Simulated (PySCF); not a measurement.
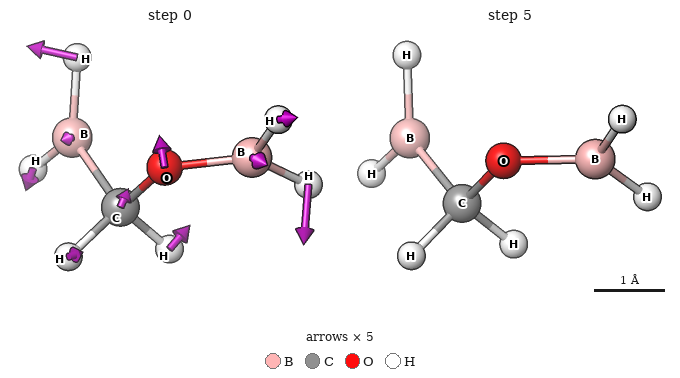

The structure of CH6B2O before (left) and after (right) a relaxation, at one scale. The purple arrows give the displacements, 5 times their true length.

The picture is a ball-and-stick view, seen from a free direction.

The start comes from GFN2-xTB. Its atoms were then displaced at random by about 0.01 Å.

All numbers below come from PBE0-D3(BJ)/def2-SVP geometry optimisation, gas phase (PySCF). 

Describe what moved and what it gained.

Answer. The atom that moves furthest after the best rigid fit is an H atom (0.19 Å). By element the largest moves are H 0.19 Å, O 0.10 Å, B 0.07 Å, C 0.06 Å. Near-neighbour distances that change, for instance: B–O 1.272 → 1.338 Å, B–H 1.144 → 1.209 Å, B–C 1.595 → 1.555 Å, B–H 1.174 → 1.207 Å. Among the angles between lasting bonds that change: O–B–H 125.0° → 120.1°, H–B–H 118.8° → 122.8°, C–B–H 118.6° → 122.3°. Over 5 geometry steps the energy falls by 0.248 eV.

Timing: the PBE0-D3(BJ)/def2-SVP geometry optimisation behind this (10 atoms in its input) needed 12 s of wall time on one thread of Arm Neoverse V1, with a peak memory of 0.35 GiB. The host was shared with other jobs.
